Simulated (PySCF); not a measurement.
## Electronic structure of C7H7F in real space

The calculation's input:

```
{"job": {"xc": "mPW1PW91", "basis": "pcSseg-1", "solvent": "dichloromethane", "kind": "nmr", "pop": true}, "charge": 0, "multiplicity": 1}
C     -0.830172     2.324309     0.113874
C     -0.570439     1.160338     0.206519
C     -0.296253    -0.262892     0.291859
C     -1.601230    -1.062693     0.322559
C      0.573677    -0.683559    -0.910666
F      0.885625    -2.029946    -0.790038
C      1.797670     0.094830    -0.976734
C      2.832141     0.695536    -0.995537
H     -1.047021     3.348402     0.049645
H      0.278456    -0.461394     1.205010
H     -2.200661    -0.844534    -0.559522
H     -2.178337    -0.801060     1.206189
H     -1.383399    -2.128053     0.346507
H      0.009266    -0.584377    -1.849563
H      3.726261     1.243083    -1.029967
```

Run with:

```sh
OMP_NUM_THREADS=1 python ens_run.py task.json out
```

Geometry: GFN2-xTB.

Computed with PySCF, mPW1PW91/pcSseg-1, SCF density, in a dichloromethane solvent model, non-relativistic.

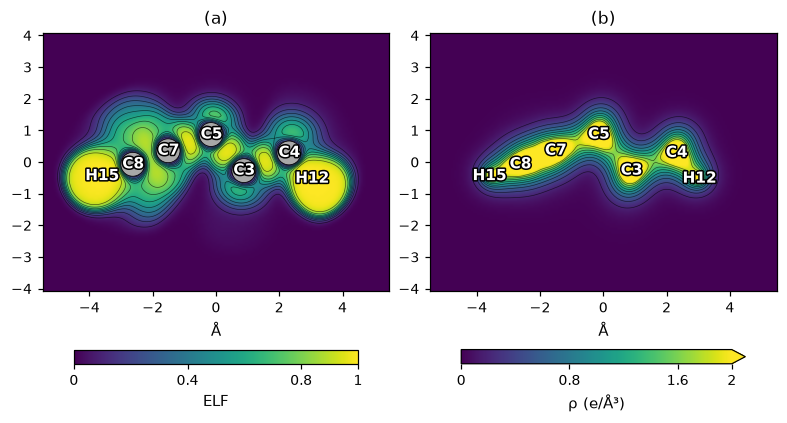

Figure 1. (a) ELF; (b) total electron density on the plane of atoms C3, C4 and H12. Grey discs cover the atomic cores in the ELF map.

Interpret the plot.

- The plane passes through C and H nuclei.
- C–C (1.20 Å): ρ is about 2.8 e/Å³ halfway; the ELF peaks at about 0.85 between the atoms: a multiple bond.
- C–H (1.05 Å): the density is about 2.2 e/Å³ at the midpoint; the ELF climbs to about 1 towards the hydrogen, as it does in any bond to H: a covalent bond by its length.

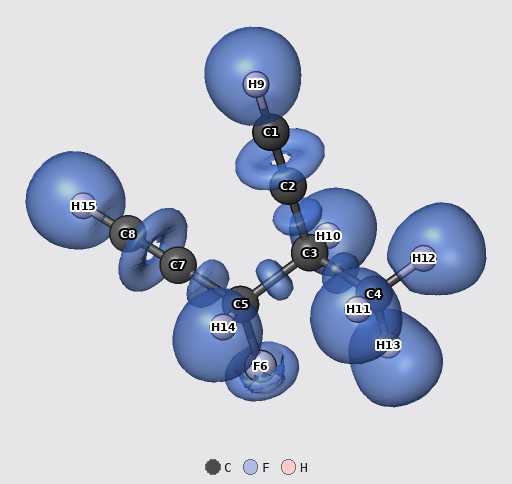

Figure 2. Isosurface of the electron localisation function at 0.85 (blue), seen at a tilt. Core shells and regions of very low density are left out.

Identify the bonds, lone pairs and shells in this picture.

The ELF exceeds this value in six regions between bonded C–C atoms (shared pairs), seven regions around hydrogen nuclei and one region wrapped around F (its lone pairs, merged into a ring or cap). Along the contacts the grid gives the following. C–F (1.39 Å): the ELF peaks at about 0.85 between the atoms; a shared but strongly polarised pair.

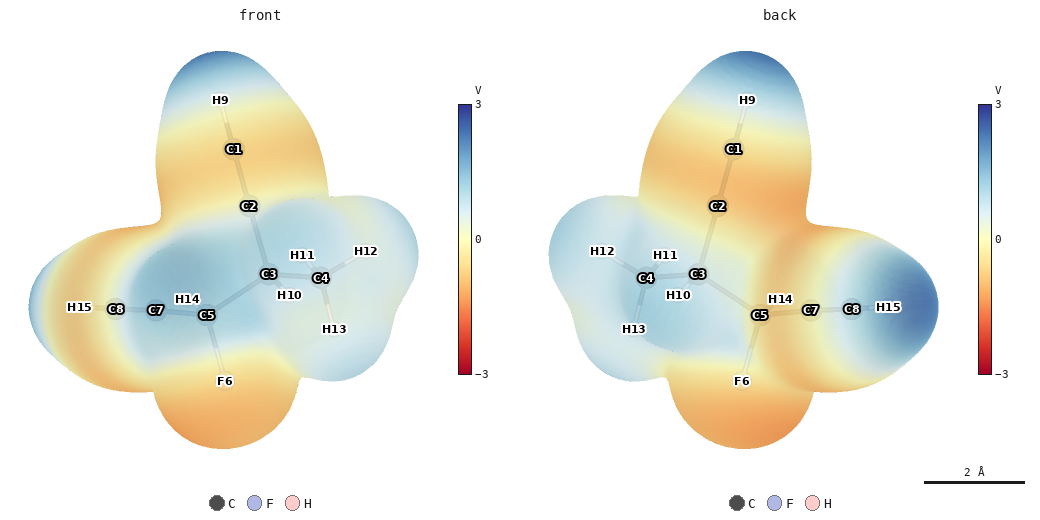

Figure 3. The electrostatic potential painted on the density surface at 0.004 e/bohr³, seen from the front and from behind; the colour scale runs from red (negative) to blue (positive).

Where is the surface potential most negative and most positive?

The most negative region (about −1.3 V, or −30 kcal/mol for a unit charge) lies over F6, the most positive (about +2.4 V, or +55 kcal/mol for a unit charge) over H9 and H15.

How polar is the molecule by this calculation?

Its dipole moment is 1.57 D.

Timing: the mPW1PW91/pcSseg-1 NMR shielding run behind this (15 atoms in its input) took 52 s of wall time on one thread of Arm Neoverse N1, with a peak memory of 0.84 GiB. The host was shared with other jobs.
